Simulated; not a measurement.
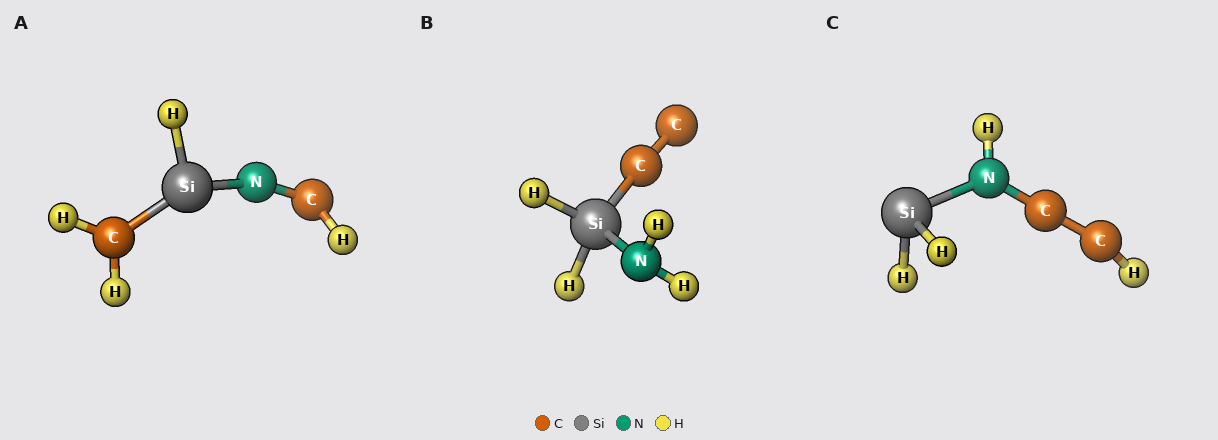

3 stationary structures of one formula. Charge −1, singlet. Geometries: PBE-D4/def2-SVPD. Electronic energies: PBE-D4/def2-SVPD, without zero-point energy. No frequency run is at hand to confirm each as a minimum. Each is one conformer, not always the lowest.

**Which is lowest in energy, and by how much?**

B is lowest; C lies 9.3 kcal/mol above it, A lies 27.2 kcal/mol above it (C1).

Timing: 3 timed runs behind this (inputs of 8 atoms) took 7.5 to 15 s of wall time each, on 2 threads of AMD EPYC 9B45. The hosts were shared, and the program was a development build.
